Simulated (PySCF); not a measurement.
**X-ray absorption calculation, with input and output: CH$_{8}$BPSi**

The run: X-ray absorption calculation of CH$_{8}$BPSi, SMILES CBP[SiH3]. Method and program: core-valence-separated TDA BHandHLYP/aug-pcX-1 H:pcseg-1 Si:def2-SVPD P:def2-SVPD, K edges, non-relativistic, gas phase (PySCF 2.14.0).

The geometry comes from this level: PBE0-D3(BJ)/def2-SVP.

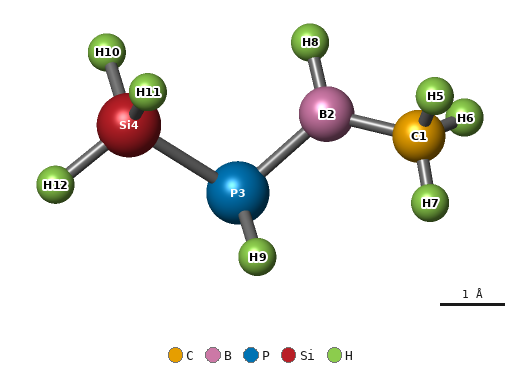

Figure 1. The structure as given in the input (ball-and-stick view, seen at a tilt; atoms are numbered from 1 in the order of the input). Bond lengths as drawn: B–C 1.56 Å, B–H 1.21 Å, B–P 1.88 Å, C–H 1.10 to 1.11 Å, H–P 1.42 Å, H–Si 1.49 to 1.50 Å and P–Si 2.24 Å.

**Summary**

| quantity | value |
| --- | --- |
| outcome | converged |
| total energy | −698.362690 hartree |
| HOMO | −8.15 eV |
| LUMO | −0.39 eV |
| dipole moment | 0.92 D |
| hardware | 1 CPU thread, shared host |
| wall time | 10 s |
| peak memory | 0.71 GiB |

**The input**
```
{"job": {"kind": "xas", "xc": "BHandHLYP", "basis": {"default": "aug-pcX-1", "H": "pcseg-1", "Si": "def2-SVPD", "P": "def2-SVPD"}}, "charge": 0, "multiplicity": 1}
C      2.379022     0.036089     0.158646
B      0.969057    -0.462146    -0.292161
P     -0.441799    -0.896536     0.870699
Si    -2.196998     0.092317    -0.119089
H      2.582917     0.994929    -0.352647
H      3.157545    -0.654026    -0.211137
H      2.512189     0.182647     1.239548
H      0.759543    -0.693170    -1.464746
H     -0.225654    -0.059580     2.002259
H     -2.455820    -0.666372    -1.377650
H     -1.983037     1.533977    -0.452117
H     -3.379428    -0.013558     0.787029
```

The first line tells a small driver script what to run in PySCF; the rest is the geometry in Å.

Launch command:
```bash
OMP_NUM_THREADS=1 python <driver script> task.json out
```

**What the program printed**
```
coarse grid: 10384 points
cycle   1  E = -698.2784082980  dE = -5.248e-02  |g| = 2.630e-01  |ddm| = 3.171e+00
cycle   2  E = -698.2940569811  dE = -1.565e-02  |g| = 1.748e-01  |ddm| = 4.933e-01
cycle   3  E = -698.3023694084  dE = -8.312e-03  |g| = 3.325e-02  |ddm| = 2.053e-01
cycle   4  E = -698.3027330209  dE = -3.636e-04  |g| = 8.483e-03  |ddm| = 5.422e-02
cycle   5  E = -698.3027588499  dE = -2.583e-05  |g| = 1.807e-03  |ddm| = 1.551e-02
cycle   6  E = -698.3027604602  dE = -1.610e-06  |g| = 4.730e-04  |ddm| = 3.794e-03
final grid: 89248 points
cycle   7  E = -698.3626887436  dE = -2.611e-05  |g| = 2.161e-03  |ddm| = 1.746e-02
cycle   8  E = -698.3626891142  dE = -3.706e-07  |g| = 1.586e-03  |ddm| = 2.988e-03
cycle   9  E = -698.3626897187  dE = -6.046e-07  |g| = 1.359e-04  |ddm| = 1.381e-03
cycle  10  E = -698.3626897236  dE = -4.835e-09  |g| = 3.457e-05  |ddm| = 1.880e-04
cycle  11  E = -698.3626897240  dE = -4.298e-10  |g| = 9.953e-06  |ddm| = 7.001e-05
```

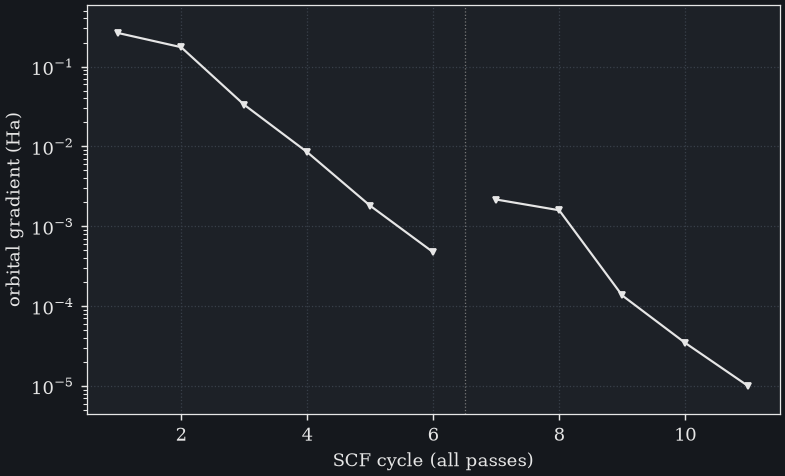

Figure 2. Convergence of the self-consistent field: orbital gradient against the SCF cycle. The dotted line marks the change from a coarse to the final integration grid. The first 6 cycles use a coarse grid, the final grid takes over at cycle 7, and the field converges after 11 cycles in all.

```
converged SCF energy = -698.3626897240

B K edge
   eV          f      from atoms
  185.917   0.08720   B1
  190.907   0.00604   B1
  191.367   0.00472   B1
  191.443   0.02343   B1
  191.635   0.00552   B1
  191.902   0.00402   B1
  192.025   0.00328   B1
  192.600   0.00846   B1

C K edge
   eV          f      from atoms
  283.424   0.00085   C0
  284.864   0.00504   C0
  285.708   0.02615   C0
  285.763   0.03205   C0
  286.444   0.00207   C0
  286.528   0.00491   C0
  286.765   0.00484   C0
  287.235   0.01112   C0
```

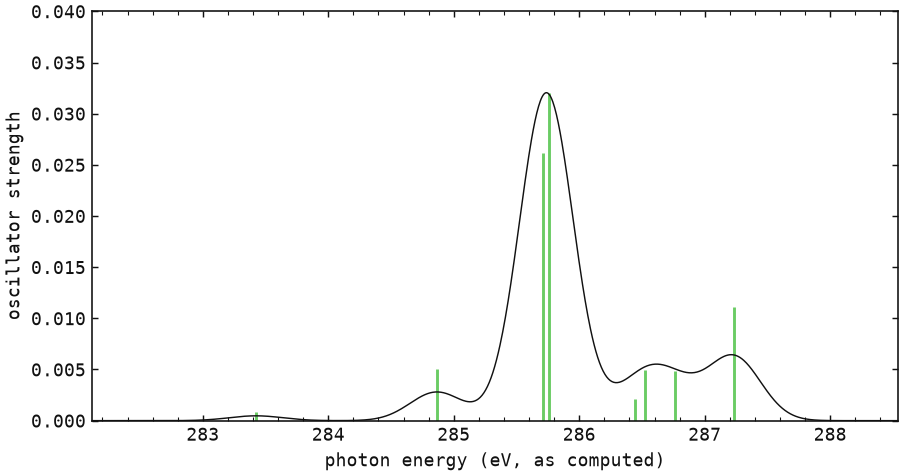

Figure 3. Core excitations at the C K edge, with a Gaussian envelope of 0.5 eV full width. The first lies at 283.42 eV, the strongest at 285.76 eV (f = 0.032).

Hardware used: one thread of Intel Xeon Platinum 8175M. The machine was shared with other jobs.
